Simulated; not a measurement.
# Electron–phonon scattering in YNiB in the AlB2 type

Wanted: the electron–phonon coupling λ, α²F(ω) and the phonon-limited resistivity of YNiB in the AlB2 type, on meshes from cheap to dear.

Method: DFT PBEsol, scalar-relativistic, plane waves, PAW; PAW set soft_1.

The structure was built from a prototype and need not be the compound's stable phase.

## Step 1: The starting structure

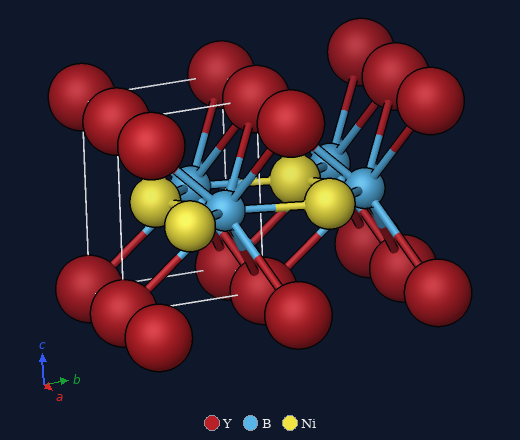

Start, viewed slightly off an axis; yttrium red, boron blue, nickel yellow. 2×2×1 cells are drawn. Bonds to atoms that aren't drawn are left out. Some periodic images of atoms are drawn too.

## Step 2: Rough relaxation

Large forces or a large pressure at the start call for a first relaxation with loose thresholds.

Input file input.yaml:

```yaml
crystal:
  lattice:
    - [3.82738, 0.0, 0.0]
    - [-1.91369, 3.31461, 0.0]
    - [0.0, 0.0, 4.01875]
  atoms:
    - { symbol: "Y", position: [0.0, 0.0, 0.0] }
    - { symbol: B, position: [0.33333333, 0.66666667, 0.5] }
    - { symbol: Ni, position: [0.66666667, 0.33333333, 0.5] }
kpoints:
  mp_grid: { grid: [6, 6, 6] }
hamiltonian:
  xc: pbesol
  pseudopotentials: { kind: paw, paw: { folder: soft_1 }, xc_functional: pbe }
scf:
  occupations: { method: gaussian, width: 0.1 }
output:
  forces: true
  stress: true
  eigenvalues: true
relax:
  adjacent_minimum: "off"
  f_tol: 0.05
  max_steps: 80
  cell: { stress_tol: 0.5 }
```

Run with:

```bash
$ dft run input.yaml --threads 4 --pin off --max-ram 12288MiB --backend cpu --events-out ev --progress --plain --runs-dir out
```

Numbers of over 12 decimals in the logs are rounded to 6 here.

Log:

```text
The last accepted step is kept in <dir> (removed where the run ends without a failure and the disk answers)
Engine: dft, x86_64-unknown-linux-gnu
Pseudopotentials: kind: paw
Pseudopotential: Y, paw, valence charge 11, recommended cutoff 420 eV (normal), soft_1/Y.paw
Pseudopotential: B, paw, valence charge 3, recommended cutoff 420 eV (normal), soft_1/B.paw
Pseudopotential: Ni, paw, valence charge 18, recommended cutoff 420 eV (normal), soft_1/Ni.paw
Functional definition: PBEsol
  exchange = pbesol_x
  correlation = pbesol_c
Crystal: 3 atoms, lattice volume = 50.983 Å³
Basis set: ecut = 420 eV, 985 PW (Γ), exchange–correlation on 54×54×54 points (8 copies of the dense FFT grid, shifted against one another)
Bands: 20, of which v1, the nominal top of the filled ones, is band 16 counted from 1 (15 counted from 0)
Symmetry: 12 space group operations
Space group: P-6m2 (ITA 187), of the structure as read, at distance tolerance 3.7e-5 Å
k-points: 28 of 216 (time reversal used)
Non-local potential: Y, projectors of the file, l = 0: 3, l = 1: 2, l = 2: 2, l = 3: 1
Non-local potential: B, projectors of the file, l = 0: 2, l = 1: 2, l = 2: 1
Non-local potential: Ni, projectors of the file, l = 0: 3, l = 1: 2, l = 2: 3, l = 3: 1
PAW form: soft (Blöchl's): semilocal exchange-correlation on the pseudo side does not see the compensation charge
PAW frozen core: Y, regenerated for the run's functional, and the local potential with it (the file was generated under x = pbe(κ = 0.804, μ = 0.219515), c = pbe(β = 0.066725))
PAW frozen core: B, regenerated for the run's functional, and the local potential with it (the file was generated under x = pbe(κ = 0.804, μ = 0.219515), c = pbe(β = 0.066725))
PAW frozen core: Ni, regenerated for the run's functional, and the local potential with it (the file was generated under x = pbe(κ = 0.804, μ = 0.219515), c = pbe(β = 0.066725))
PAW one-centre angular grid: Y, 590 points (default); XC on 64 Gauss nodes
PAW one-centre angular grid: B, 110 points (default); XC on 64 Gauss nodes
PAW one-centre angular grid: Ni, 590 points (default); XC on 64 Gauss nodes
Initial density: superposition of atomic densities (chi_scale 0.1, normalization cell, long waves kept (reshape's long-wave potential 0.00 eV rms))
Initial wavefunctions: pseudopotential atomic-orbital guess
Functional: x = pbesol(κ = 0.804, μ = 0.123457), c = pbesol(β = 0.046)
SCF iter   1: F=—  HF=-9753.904781 eV  |F-HF|=—  |Δ(HF+E_count)|=         —  Δρ=1.10e-1  dr2=4.27e0  ethr=3.10e-3  ⟨swp⟩=4.6  Hψ=2195  notcnv=0
preconditioner: auto → Kerker (q_TF=auto, 2.525 Å⁻¹)  [metal: Δε(μ)=0.029 eV  Ē_g=10.289 eV  σ=0.100 eV  W_gap=0.16  n_scr=20 (ndim 8)  ℏωp=24.4 eV  f_vac=0.000  D(μ)=2.37/eV (n_scr^D=20)]
SCF iter   2: F=—  HF=-9753.538399 eV  |F-HF|=—  |Δ(HF+E_count)|=   3.66e-1  Δρ=3.26e-2  dr2=4.69e-1  ethr=3.10e-3  ⟨swp⟩=2.3  Hψ=1011  notcnv=0  defer=4
SCF iter   3: F=—  HF=-9753.472106 eV  |F-HF|=—  |Δ(HF+E_count)|=   6.63e-2  Δρ=5.47e-3  dr2=2.51e-2  ethr=1.46e-3  ⟨swp⟩=2.3  Hψ=825  notcnv=0  defer=5
SCF iter   4: F=—  HF=-9753.469764 eV  |F-HF|=—  |Δ(HF+E_count)|=   2.34e-3  Δρ=4.40e-3  dr2=1.01e-2  ethr=7.84e-5  ⟨swp⟩=2.3  Hψ=1119  notcnv=0  defer=6
SCF iter   5: F=—  HF=-9753.468961 eV  |F-HF|=—  |Δ(HF+E_count)|=   8.03e-4  Δρ=4.37e-4  dr2=1.69e-4  ethr=3.17e-5  ⟨swp⟩=1.0  Hψ=555  notcnv=0  defer=6
SCF iter   6: F=—  HF=-9753.468949 eV  |F-HF|=—  |Δ(HF+E_count)|=   1.15e-5  Δρ=1.96e-4  dr2=1.48e-5  ethr=5.27e-7  ⟨swp⟩=2.2  Hψ=795  notcnv=0  defer=6
SCF iter   7: F=—  HF=-9753.468974 eV  |F-HF|=—  |Δ(HF+E_count)|=   2.48e-5  Δρ=5.73e-5  dr2=1.60e-6  ethr=4.63e-8  ⟨swp⟩=2.1  Hψ=940  notcnv=0  defer=6
SCF iter   8: F=—  HF=-9753.468974 eV  |F-HF|=—  |Δ(HF+E_count)|=   1.00e-7  Δρ=1.33e-5  dr2=1.12e-7  ethr=5.00e-9  ⟨swp⟩=2.4  Hψ=884  notcnv=0  defer=6
SCF iter   9: F=-9753.468974 eV  HF=-9753.468974 eV  |F-HF|=3.09e-9  |Δ(HF+E_count)|=   2.33e-8  Δρ=3.56e-6  dr2=6.76e-9  ethr=3.13e-10  ⟨swp⟩=5.1  Hψ=1910  notcnv=0
SCF 1 converged in 9 iterations: F = -9753.468974 eV  dr2 = 6.76e-9
  greatest PAW one-centre occupation: 1.000 electrons in one spin orbital (limit 2), on the Ni atom at site 2 (counted from 0), in its partial waves of l = 1
relax step   1: F+E_penalty+E_count = -9753.46897384 eV  Δ(F+E_penalty+E_count) = +0.000e0 eV  max|allowed force component| = 5.551e-17 eV/Å  Δτ_max = 0.0000 Å  P = -16.746 GPa  Ω = 50.983 Å³  (9 SCF iters, dr2 threshold 1.00e-7 eV, accepted)
Crystal: 3 atoms, lattice volume = 44.744 Å³
Basis set: ecut = 420 eV, 877 PW (Γ), exchange–correlation on 54×54×54 points (8 copies of the dense FFT grid, shifted against one another)
Initial density: handed on by an earlier stage of this run
Initial wavefunctions: those handed on with the density
iter 1 solved again at ethr=2.29e-3 eV; its pass at ethr=3.10e-3 eV (dr2=7.32e-1 eV) is discarded
SCF iter   1: F=—  HF=-9753.985076 eV  |F-HF|=—  |Δ(HF+E_count)|=         —  Δρ=4.55e-2  dr2=7.33e-1  ethr=2.29e-3  ⟨swp⟩=1.0  Hψ=3239  notcnv=0
preconditioner: auto → Kerker (q_TF=auto, 2.580 Å⁻¹)  [metal: Δε(μ)=0.022 eV  Ē_g=10.649 eV  σ=0.100 eV  W_gap=0.12  n_scr=20 (ndim 8)  ℏωp=26.0 eV  f_vac=0.000  D(μ)=2.85/eV (n_scr^D=22)]
SCF iter   2: F=—  HF=-9753.932158 eV  |F-HF|=—  |Δ(HF+E_count)|=   5.29e-2  Δρ=1.49e-2  dr2=1.03e-1  ethr=2.29e-3  ⟨swp⟩=1.9  Hψ=649  notcnv=0
SCF iter   3: F=—  HF=-9753.920313 eV  |F-HF|=—  |Δ(HF+E_count)|=   1.18e-2  Δρ=3.85e-3  dr2=8.06e-3  ethr=3.20e-4  ⟨swp⟩=1.1  Hψ=780  notcnv=0
SCF iter   4: F=—  HF=-9753.919653 eV  |F-HF|=—  |Δ(HF+E_count)|=   6.60e-4  Δρ=9.43e-4  dr2=3.00e-4  ethr=2.52e-5  ⟨swp⟩=2.0  Hψ=682  notcnv=0  defer=2
SCF iter   5: F=—  HF=-9753.919592 eV  |F-HF|=—  |Δ(HF+E_count)|=   6.12e-5  Δρ=1.70e-4  dr2=1.60e-5  ethr=9.39e-7  ⟨swp⟩=2.6  Hψ=927  notcnv=0  defer=2
SCF iter   6: F=—  HF=-9753.919592 eV  |F-HF|=—  |Δ(HF+E_count)|=   8.23e-7  Δρ=5.05e-5  dr2=1.19e-6  ethr=4.99e-8  ⟨swp⟩=2.4  Hψ=895  notcnv=0  defer=2
SCF iter   7: F=-9753.919591 eV  HF=-9753.919591 eV  |F-HF|=5.52e-8  |Δ(HF+E_count)|=   3.81e-7  Δρ=1.75e-5  dr2=6.53e-8  ethr=9.37e-10  ⟨swp⟩=5.9  Hψ=2557  notcnv=0
SCF 2 converged in 7 iterations: F = -9753.919591 eV  dr2 = 6.53e-8
relax step   2: F+E_penalty+E_count = -9753.91959107 eV  Δ(F+E_penalty+E_count) = -4.506e-1 eV  max|allowed force component| = 7.247e-17 eV/Å  Δτ_max = 0.0000 Å  P = -5.310 GPa  Ω = 44.744 Å³  energy of the carried Pulay correction = +1.499e-3 eV  (7 SCF iters, dr2 threshold 3.00e-7 eV, accepted)
Crystal: 3 atoms, lattice volume = 42.471 Å³
Basis set: ecut = 420 eV, 829 PW (Γ), exchange–correlation on 54×54×54 points (8 copies of the dense FFT grid, shifted against one another)
iter 1 solved again at ethr=5.34e-4 eV; its pass at ethr=3.10e-3 eV (dr2=1.71e-1 eV) is discarded
SCF iter   1: F=—  HF=-9753.971791 eV  |F-HF|=—  |Δ(HF+E_count)|=         —  Δρ=2.24e-2  dr2=1.71e-1  ethr=5.34e-4  ⟨swp⟩=1.0  Hψ=3150  notcnv=0
preconditioner: auto → none  [metal: Δε(μ)=0.023 eV  Ē_g=10.836 eV  σ=0.100 eV  W_gap=0.13  n_scr=8 (ndim 8)  ℏωp=26.7 eV  f_vac=0.000  D(μ)=2.33/eV (n_scr^D=20)]
SCF iter   2: F=—  HF=-9753.957141 eV  |F-HF|=—  |Δ(HF+E_count)|=   1.46e-2  Δρ=5.54e-3  dr2=1.45e-2  ethr=5.34e-4  ⟨swp⟩=1.9  Hψ=642  notcnv=0
SCF iter   3: F=—  HF=-9753.955560 eV  |F-HF|=—  |Δ(HF+E_count)|=   1.58e-3  Δρ=1.59e-3  dr2=8.74e-4  ethr=4.53e-5  ⟨swp⟩=1.0  Hψ=561  notcnv=0
SCF iter   4: F=—  HF=-9753.955526 eV  |F-HF|=—  |Δ(HF+E_count)|=   3.41e-5  Δρ=2.68e-4  dr2=9.68e-6  ethr=2.73e-6  ⟨swp⟩=2.2  Hψ=758  notcnv=0
SCF iter   5: F=—  HF=-9753.955530 eV  |F-HF|=—  |Δ(HF+E_count)|=   3.71e-6  Δρ=3.69e-5  dr2=4.44e-7  ethr=3.03e-8  ⟨swp⟩=2.2  Hψ=989  notcnv=0
SCF iter   6: F=-9753.955530 eV  HF=-9753.955530 eV  |F-HF|=1.95e-8  |Δ(HF+E_count)|=   8.44e-8  Δρ=7.64e-6  dr2=3.02e-8  ethr=9.37e-10  ⟨swp⟩=5.0  Hψ=2451  notcnv=0
SCF 3 converged in 6 iterations: F = -9753.955530 eV  dr2 = 3.02e-8
relax step   3: F+E_penalty+E_count = -9753.95552984 eV  Δ(F+E_penalty+E_count) = -3.594e-2 eV  max|allowed force component| = 1.596e-16 eV/Å  Δτ_max = 0.0000 Å  P = +1.645 GPa  Ω = 42.471 Å³  energy of the carried Pulay correction = +2.092e-3 eV  (6 SCF iters, dr2 threshold 3.00e-7 eV, accepted)
[...]
relax step   4: F+E_penalty+E_count = -9753.96963326 eV  Δ(F+E_penalty+E_count) = -1.410e-2 eV  max|allowed force component| = 1.465e-16 eV/Å  Δτ_max = 0.0000 Å  P = +0.673 GPa  Ω = 42.844 Å³  energy of the carried Pulay correction = +1.989e-3 eV  (6 SCF iters, dr2 threshold 3.00e-7 eV, accepted)
[...]
relax step   5: F+E_penalty+E_count = -9753.94959116 eV  Δ(F+E_penalty+E_count) = +2.004e-2 eV  max|allowed force component| = 1.064e-16 eV/Å  Δτ_max = 0.0000 Å  P = +0.505 GPa  Ω = 43.183 Å³  energy of the carried Pulay correction = +1.888e-3 eV  (7 SCF iters, dr2 threshold 3.00e-7 eV, rejected (line search))
[...]
relax step   6: F+E_penalty+E_count = -9753.97437055 eV  Δ(F+E_penalty+E_count) = -4.737e-3 eV  max|allowed force component| = 1.264e-16 eV/Å  Δτ_max = 0.0000 Å  P = +0.026 GPa  Ω = 43.152 Å³  energy of the carried Pulay correction = +1.903e-3 eV  (8 SCF iters, accepted)
Basis set: ecut = 420 eV, 823 PW (Γ), exchange–correlation on 48×48×54 points (8 copies of the dense FFT grid, shifted against one another)
Initial wavefunctions: pseudopotential atomic-orbital guess (no wavefunctions were taken with the density)
iter 1 solved again at ethr=1.45e-8 eV; its pass at ethr=3.10e-3 eV (dr2=4.64e-6 eV) is discarded
SCF iter   1: F=—  HF=-9753.972751 eV  |F-HF|=—  |Δ(HF+E_count)|=         —  Δρ=2.24e-4  dr2=6.17e-6  ethr=1.45e-8  ⟨swp⟩=3.8  Hψ=4049  notcnv=0
preconditioner: auto → Kerker (q_TF=auto, 2.596 Å⁻¹)  [metal: Δε(μ)=0.071 eV  Ē_g=10.814 eV  σ=0.100 eV  W_gap=0.38  n_scr=20 (ndim 8)  ℏωp=26.5 eV  f_vac=0.000  D(μ)=1.06/eV (n_scr^D=8)]
SCF iter   2: F=—  HF=-9753.972770 eV  |F-HF|=—  |Δ(HF+E_count)|=   1.95e-5  Δρ=2.26e-4  dr2=1.14e-5  ethr=1.45e-8  ⟨swp⟩=2.0  Hψ=1000  notcnv=0
SCF iter   3: F=—  HF=-9753.972769 eV  |F-HF|=—  |Δ(HF+E_count)|=   8.99e-7  Δρ=5.96e-5  dr2=6.89e-7  ethr=1.45e-8  ⟨swp⟩=2.2  Hψ=766  notcnv=0
SCF iter   4: F=—  HF=-9753.972764 eV  |F-HF|=—  |Δ(HF+E_count)|=   5.17e-6  Δρ=1.10e-5  dr2=1.93e-8  ethr=2.15e-9  ⟨swp⟩=2.0  Hψ=750  notcnv=0
SCF iter   5: F=—  HF=-9753.972764 eV  |F-HF|=—  |Δ(HF+E_count)|=   5.00e-8  Δρ=5.38e-6  dr2=1.16e-8  ethr=6.04e-11  ⟨swp⟩=2.0  Hψ=1005  notcnv=0
SCF iter   6: F=-9753.972764 eV  HF=-9753.972764 eV  |F-HF|=9.46e-11  |Δ(HF+E_count)|=  6.64e-10  Δρ=5.54e-7  dr2=1.40e-10  ethr=9.37e-12  ⟨swp⟩=3.0  Hψ=1880  notcnv=0
SCF 7 converged in 6 iterations: F = -9753.972764 eV  dr2 = 1.40e-10
relax step   7: F+E_penalty+E_count = -9753.97276429 eV  Δ(F+E_penalty+E_count) = +1.606e-3 eV  max|allowed force component| = 1.295e-16 eV/Å  Δτ_max = 0.0000 Å  P = +0.014 GPa  Ω = 43.152 Å³  stress off target by 2.14e-1 GPa  SCF on the basis re-selected at this cell (its energy is not comparable with the rows above)  (6 SCF iters)
basis re-selected at this cell: Δ(F+E_penalty+E_count) = +1.606e-3 eV, ΔP = -0.012 GPa vs the last step (what re-selecting the basis moved, of the pressure what is left beyond the Pulay correction that the steps carried, after the strain that the cell walked since its last selection, with what the two solves' SCF thresholds leave and, on support functions, any second-order correction that the steps lacked; it is no measure of the basis error at this ecutwfc). The dense FFT grid was sized anew with the basis: this SCF ran on 24×24×27 points, the steps before it on 27×27×27, so part of this shift can come from that change (see relax.cell in the input reference). [rest of the remark cut]
SCF converged after 6 iterations
Free energy (F): -9753.972764 eV
Harris-Foulkes:  -9753.972764 eV  (|F-HF|=9.46e-11)
Internal energy: -9753.967443 eV  (E = F + TS)
E sigma→0 (E₀):  -9753.970104 eV
Entropy (-TS):   -0.005321 eV (-1.774 meV/atom)
Fermi energy:    13.277833 eV
--- Per-component energies (eV) ---
  E_band       = -426.179830
  E_kinetic    = 706.290474
  E_local      = -4361.283096  (includes V_loc(G=0)·N_el)
  E_nonlocal   = -79.544848
  E_hartree    = 2168.745392
  E_xc         = -323.296642
  E_vxc        = -390.543839  (∫ρ·V_xc dr)
  E_paw        = -4460.296307  (= ΣΔE_a)
  E_vpaw       = -638.589398  (= ΣTr[D̂ρ^β])
  E_aug_tail   = 0.000945  (compensation charges beyond the density's cutoff)
  E_ewald      = -3404.944135
  E_core_change = 0.360773  (= ΣΔE_core)
  E_smearing   = -0.005321  (= −TS)
  E_closure    = -0.000000  (closes the sum)
  Σ components = -9753.972764   (vs F -9753.972764, Δ=0.00e0)
--- Forces (eV/Å), atoms counted from 1 ---
  atom   1  Y      0.00000000    -0.00000000    -0.00000000
  atom   2  B      0.00000000    -0.00000000    -0.00000000
  atom   3  Ni    -0.00000000    -0.00000000    -0.00000000
  max |Σ_I F_I| component: 4.16e-16 eV/Å
--- Stress (GPa, compression-positive) ---
        0.128190       0.000000       0.000000
        0.000000       0.128190       0.000000
        0.000000       0.000000      -0.214476
  P = ⅓ Tr σ = 0.0140 GPa (0.140 kbar)
--- Band table (eV; the first three rows and the last of 28) ---
  k-point 0: bands = [... 12 lower, 11.1927, 11.1927, 13.2434, 14.1736, 14.4704, 14.4704, 17.9887, 17.9887]
  k-point 1: bands = [... 12 lower, 11.1598, 11.1598, 12.3616, 14.7039, 14.7039, 14.9645, 17.5303, 17.5303]
  k-point 2: bands = [... 12 lower, 11.0594, 11.0594, 11.6262, 15.3982, 15.3982, 15.9674, 17.0161, 17.0161]
  k-point 27: bands = [... 12 lower, 10.9838, 11.3042, 11.7941, 11.7990, 13.0817, 13.4327, 18.5082, 19.5694]
--- Relaxed structure (6 steps of the walk, 5 accepted, 1 SCFs on fresh bases) ---
  F+E_penalty+E_count = -9753.97276429 eV   max|allowed force component| = 1.295e-16 eV/Å   (the final SCF, on the basis selected at the relaxed cell)
  cell:  # Å, volume = 43.1521 Å³
    - [3.557687, 0, 0.0]
    - [-1.778844, 3.081048, 0.0]
    - [0.0, 0.0, 3.936734]
  atoms:
    - { symbol: Y, position: [0, 0, 0.0] }
    - { symbol: B, position: [0.333333, 0.666667, 0.5] }
    - { symbol: Ni, position: [0.666667, 0.333333, 0.5] }
```

The job ended after 2.5 s (4 threads of AMD EPYC 9B45 (Zen 5), shared host; peak memory 0.45 GiB; 8.4 s of CPU time).

This run has no spin polarisation, although Ni can carry a moment.

Step by step:

```csv
step,energy less that of the first step (eV),largest force component (eV/Å),pressure (GPa),volume (Å³)
1,0.0000,0.0000,-16.75,50.98
2,-0.4506,0.0000,-5.31,44.74
3,-0.4866,0.0000,1.65,42.47
4,-0.5007,0.0000,0.67,42.84
5,-0.4806,0.0000,0.50,43.18
6,-0.5054,0.0000,0.03,43.15
7*,-0.5038,0.0000,0.01,43.15
```

Relaxation steps marked * repeat the geometry before them on a plane-wave basis chosen anew for their cell, so energy and pressure can jump there. Relaxation step 5 was tried and not accepted.

The run keeps the 12 symmetry operations that it works with, so distortions that break them were not tested.

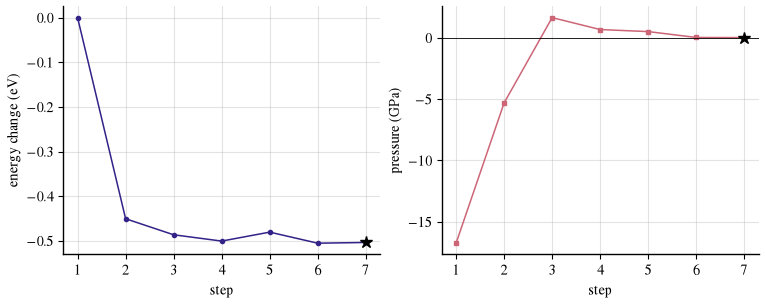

Energy and pressure along the relaxation. Stars mark steps on a basis chosen anew.

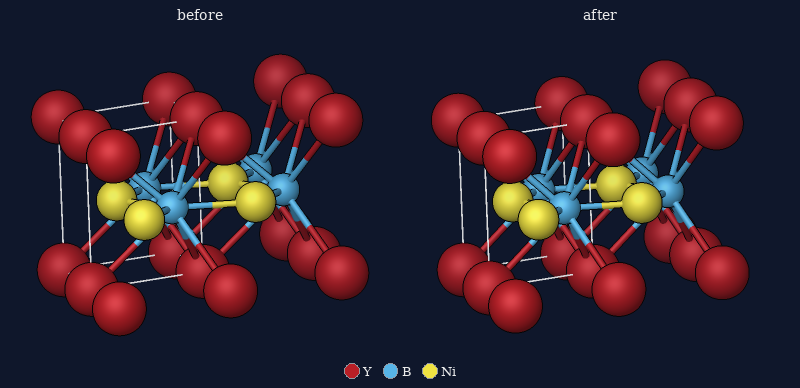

The structure before and after the relaxation, drawn at the same scale. Bonds to atoms that aren't drawn are left out.

```csv
"conventional cell, symmetrised",before,after,change
a (Å),3.827,3.558,-7.0 %
b (Å),3.827,3.558,-7.0 %
c (Å),4.019,3.937,-2.0 %
volume (Å³/atom),16.99,14.38,-15.4 %
```

The relaxed structure:

```xyz
3
Lattice="3.5577 0.0000 0.0000 -1.7788 3.0810 0.0000 0.0000 0.0000 3.9367" Properties=species:S:1:pos:R:3 pbc="T T T"
Y     0.0000    0.0000    0.0000
B     0.0000    2.0540    1.9684
Ni    1.7788    1.0270    1.9684
```

This step gave:

* pressure: 0.01397 GPa
* volume per atom: 14.38 Å³/atom
* metallic on mesh: yes
* gap on the k-mesh: 0 eV

The largest force is now zero by symmetry and the largest stress component 0.21 GPa.

## Step 3: Relaxation

The structure is brought to rest under this functional.

input.yaml, the sections that differ from step 2:

```yaml
crystal:
  lattice:
    - [3.557687415, 0.0, 0.0]
    - [-1.7788437075, 3.0810476801, 0.0]
    - [0.0, 0.0, 3.936734054]
  atoms:
    - { symbol: "Y", position: [0.0, 0.0, 0.0] }
    - { symbol: B, position: [0.3333333333, 0.6666666667, 0.5] }
    - { symbol: Ni, position: [0.6666666667, 0.3333333333, 0.5] }
kpoints:
  mp_grid: { grid: [9, 9, 8] }
relax:
  adjacent_minimum: "off"
  f_tol: 0.005
  max_steps: 80
  cell: { stress_tol: 0.05 }
# hamiltonian, scf, output: as in step 2
```

Log:

```text
[the first part of the log is left out]
  E_paw        = -4460.228317  (= ΣΔE_a)
  E_vpaw       = -638.452772  (= ΣTr[D̂ρ^β])
  E_aug_tail   = 0.000926  (compensation charges beyond the density's cutoff)
  E_ewald      = -3406.769191
  E_core_change = 0.360773  (= ΣΔE_core)
  E_smearing   = -0.012975  (= −TS)
  E_closure    = 0.000000  (closes the sum)
  Σ components = -9753.937631   (vs F -9753.937631, Δ=0.00e0)
[...]
--- Stress (GPa, compression-positive) ---
       -0.000472      -0.000000       0.000000
       -0.000000      -0.000472       0.000000
        0.000000       0.000000      -0.001029
  P = ⅓ Tr σ = -0.0007 GPa (-0.007 kbar)
--- Band table (eV; the first three rows and the last of 60) ---
[...]
--- Relaxed structure (4 steps of the walk, 4 accepted, 1 SCFs on fresh bases) ---
[...]
cell:  # Å, volume = 43.1069 Å³
    - [3.563508, 6.46268192772301e-19, 0]
    - [-1.781754, 3.086089, 0]
    - [0, 0, 3.919768]
  atoms:
    - { symbol: Y, position: [0, 0, 0] }
    - { symbol: B, position: [0.333333, 0.666667, 0.5] }
    - { symbol: Ni, position: [0.666667, 0.333333, 0.5] }
```

Elapsed: 3.5 s, on 4 threads; peak memory 0.48 GiB.

The steps of the relaxation:

```csv
step,energy less that of the first step (eV),largest force component (eV/Å),pressure (GPa),volume (Å³)
1,0.0000,0.0000,-0.07,43.15
2,-0.0002,0.0000,0.28,43.03
3,-0.0002,0.0000,-0.13,43.14
4,-0.0003,0.0000,0.00,43.11
5,-0.0002,0.0000,0.00,43.11
```

The log counts 1 steps on a newly chosen plane-wave basis, not all of them marked here; energy and pressure can jump at such steps.

```csv
"conventional cell, symmetrised",before,after,change
a (Å),3.558,3.564,+0.2 %
b (Å),3.558,3.564,+0.2 %
c (Å),3.937,3.920,-0.4 %
volume (Å³/atom),14.38,14.37,-0.1 %
```

The relaxed structure:

```xyz
3
Lattice="3.5635 0.0000 0.0000 -1.7818 3.0861 0.0000 0.0000 0.0000 3.9198" Properties=species:S:1:pos:R:3 pbc="T T T"
Y     0.0000    0.0000    0.0000
B     0.0000    2.0574    1.9599
Ni    1.7818    1.0287    1.9599
```

This step gave:

```yaml
pressure: -6.58e-4 GPa
volume_per_atom: 14.37 Å³/atom
```

The largest force is now zero by symmetry and the largest stress component 0.0010 GPa.

(Part 1 of 4 ends here.)

[Logs are printed without paths, hosts, clocks, repeated set-up lines and the standing remarks that a program may print on its own settings, such as how far it seeks lower states.]

[Hosts, paths, dates, database ids (printed as entryN), source tags and the programs' standing remarks are cut or masked in the printed files.]
